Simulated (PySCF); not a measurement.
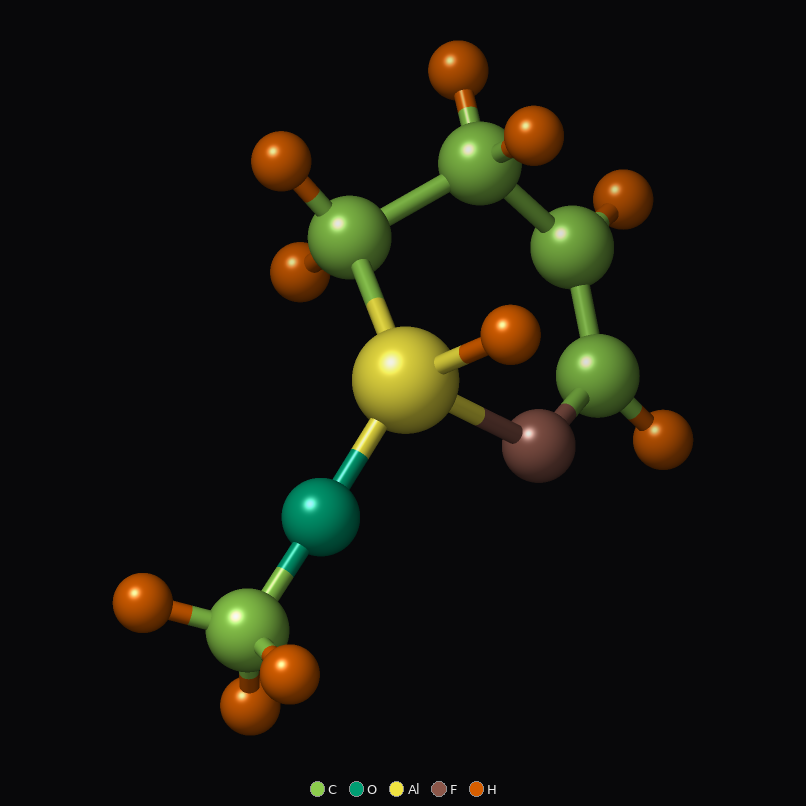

The computed structure is the end point of a GFN2-xTB optimisation. No frequency run is at hand to confirm it as a minimum. Properties computed with PBE0/def2-SVPD, gas phase (PySCF 2.14.0). Excitations: vertical, linear response.

Q: What is the lowest vertical singlet excitation?

A: 5.43 eV.

Q: What is the HOMO energy (Kohn–Sham orbital)?

A: −6.78 eV.

Q: Give the dipole moment at this level.

A: 2.95 D.

Q: What is the mean static polarisability?

A: 88.6 bohr³.

The geometry is semi-empirical. Around Al such bond lengths and angles can be off by a tenth of an ångström or more and by several degrees, and values that hang on the shape move with them.

The TDDFT PBE0/def2-SVPD run behind this (18 atoms in its input) took 76 s (wall time) on one thread of Arm Neoverse V1, with a peak memory of 1 GiB. The host was shared with other jobs, which can slow a run.
